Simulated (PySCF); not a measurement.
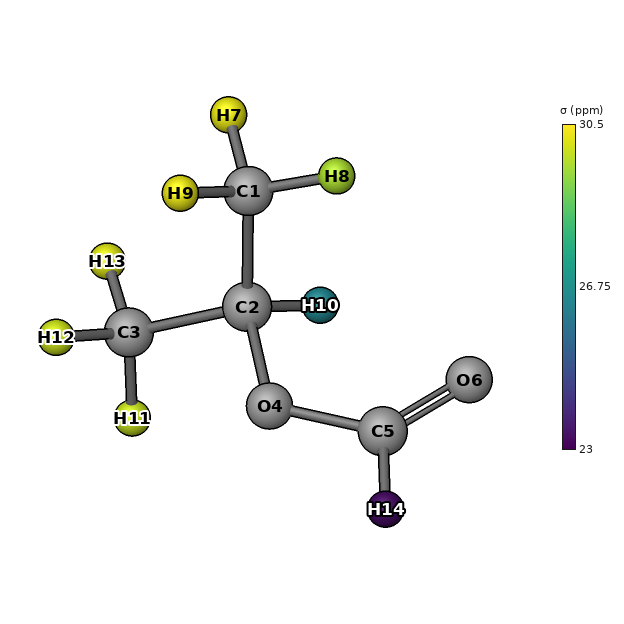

Atoms are coloured by their isotropic NMR shieldings (H only, the others grey). The geometry was computed by an optimisation with PBE0-D3(BJ)/def2-SVP. No frequency run is at hand to confirm it as a minimum. Method: GIAO PBE0/pcSseg-1 NMR shielding, non-relativistic, IEF-PCM chloroform (PySCF 2.14.0).

Give the isotropic NMR shieldings of the H atoms atom by atom.

```tsv
atom	σ (ppm)
H7	30.20
H8	29.54
H9	30.23
H10	26.37
H11	29.85
H12	29.90
H13	30.08
H14	23.32
```

Cost: the PBE0/pcSseg-1 NMR shielding run behind this (14 atoms in its input) needed 14 s (wall time) on one thread (processor not recorded).
